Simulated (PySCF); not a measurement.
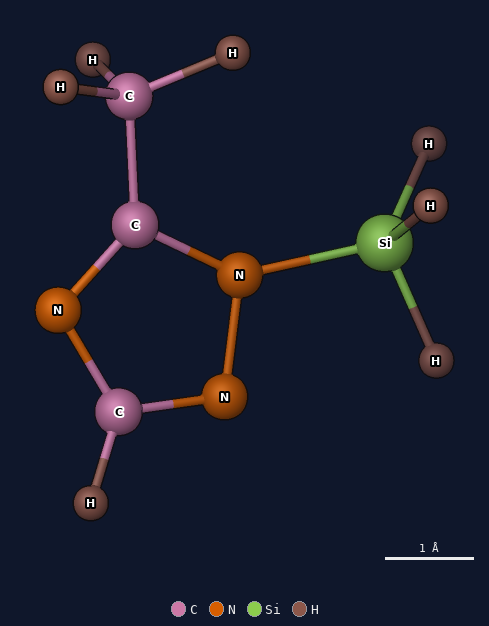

The structure as given in the input (ball-and-stick view, seen at a tilt).

# Excited-state calculation, with input and output: C3H7N3Si

- system: C3H7N3Si
- method: TDDFT CAM-B3LYP/def2-SVPD, vertical, gas phase, core orbitals frozen in the response (PySCF 2.14.0)

The geometry comes from this level: GFN2-xTB, normal-mode sample at 600 K. It belongs to a series of runs on one base structure; here: normal-mode sample 3 at 600 K.

**Input**
```
{"job": {"kind": "uv", "xc": "CAM-B3LYP", "basis": "def2-SVPD", "nstates": 5, "ntriplets": 2}, "charge": 0, "multiplicity": 1}
C     -0.813544     1.708924     0.445099
C     -0.904305     0.257577     0.134064
N     -1.900839    -0.597919     0.080578
C     -1.339304    -1.820660    -0.158068
N     -0.079688    -1.784113    -0.412240
N      0.254668    -0.435976    -0.237892
Si     1.957928    -0.274915    -0.266325
H     -1.034380     2.246918    -0.733471
H      0.385863     2.026939     0.850735
H     -1.698955     1.843305     1.477952
H     -1.825103    -2.836607     0.131642
H      2.358771    -0.014659     1.291385
H      2.401207    -1.666941    -0.528698
H      2.712576     0.842600    -1.120944
```

The first line tells a small driver script what to run in PySCF; the rest is the geometry in Å.

Launch command:
```bash
OMP_NUM_THREADS=1 python <driver script> task.json out
```

**The program's output**
```
coarse grid: 12408 points
cycle   1  E = -571.6120177364  dE =  8.234e-01  |g| = 4.743e-01  |ddm| = 5.132e+00
cycle   2  E = -571.5960600712  dE =  1.596e-02  |g| = 6.065e-01  |ddm| = 1.808e+00
cycle   3  E = -571.6731214442  dE = -7.706e-02  |g| = 7.450e-02  |ddm| = 9.525e-01
cycle   4  E = -571.6741447288  dE = -1.023e-03  |g| = 3.990e-02  |ddm| = 1.903e-01
cycle   5  E = -571.6744793876  dE = -3.347e-04  |g| = 1.325e-02  |ddm| = 5.960e-02
cycle   6  E = -571.6745182231  dE = -3.884e-05  |g| = 3.682e-03  |ddm| = 2.376e-02
cycle   7  E = -571.6745214369  dE = -3.214e-06  |g| = 1.720e-03  |ddm| = 7.494e-03
final grid: 116136 points
cycle   8  E = -571.7563646831  dE = -2.157e-05  |g| = 2.544e-03  |ddm| = 6.647e-02
cycle   9  E = -571.7563640500  dE =  6.331e-07  |g| = 3.204e-03  |ddm| = 1.056e-02
cycle  10  E = -571.7563662144  dE = -2.164e-06  |g| = 3.197e-04  |ddm| = 5.171e-03
cycle  11  E = -571.7563662283  dE = -1.392e-08  |g| = 2.214e-04  |ddm| = 8.147e-04
cycle  12  E = -571.7563662393  dE = -1.103e-08  |g| = 4.749e-05  |ddm| = 3.635e-04
cycle  13  E = -571.7563662398  dE = -5.043e-10  |g| = 1.412e-05  |ddm| = 8.144e-05
```

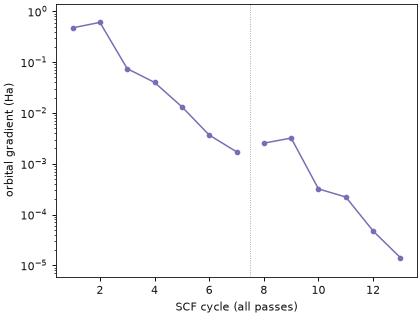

Convergence of the self-consistent field: orbital gradient against the SCF cycle. The dotted line marks the change from a coarse to the final integration grid. The first 7 cycles use a coarse grid, the final grid takes over at cycle 8, and the field converges after 13 cycles in all.

```
converged SCF energy = -571.7563662398

Static polarisability (au): isotropic 89.077, principal 68.810 94.604 103.815

Singlet excitations
state   eV       nm        f      main configurations
  1   5.7970    213.9   0.00791   H-1->L 0.70, H-1->L+1 0.10
  2   6.3017    196.7   0.13107   H->L 0.77, H-1->L 0.09
  3   6.6638    186.1   0.01016   H->L+1 0.81
  4   6.7763    183.0   0.08336   H-2->L 0.55, H-2->L+1 0.09
  5   6.8910    179.9   0.00981   H-1->L+5 0.20, H-3->L 0.18, H-1->L+3 0.12

Triplet excitations (Tamm-Dancoff, eV): 4.4715 5.3243
```

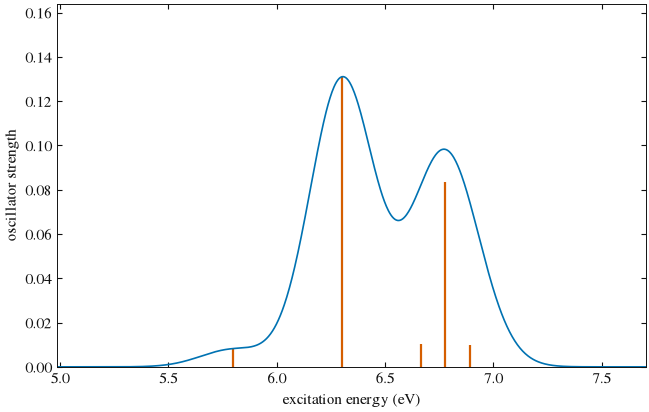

Computed excitations as sticks (degenerate states added up, dark ones marked on the axis), with a Gaussian envelope of 0.35 eV full width at half maximum, scaled to the tallest. Of the 5 states the lowest lies at 5.80 eV (f = 0.008); the strongest line is at 6.30 eV, or 197 nm (f = 0.131).

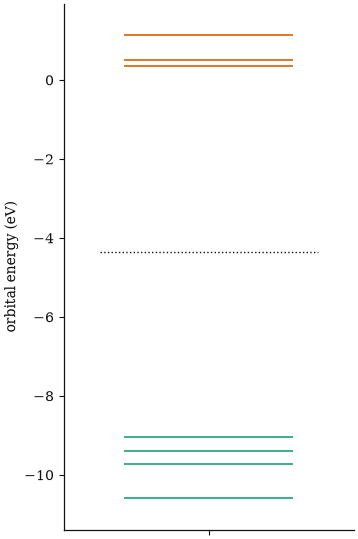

Orbital energies near the frontier; the dotted line parts filled from empty levels, and levels within 0.02 eV of each other stand side by side. Highest filled −9.05 eV, lowest empty 0.34 eV, 9.39 eV apart.

**Results in brief**

| quantity | value |
| --- | --- |
| outcome | converged |
| total energy | −571.756366 hartree |
| HOMO | −9.05 eV |
| LUMO | 0.34 eV |
| dipole moment | 2.21 D |
| mean polarisability | 89.08 a.u. |
| lowest singlet excitation | 5.80 eV |
| hardware | 1 CPU thread, shared host |
| wall time | 82 s |
| peak memory | 0.94 GiB |
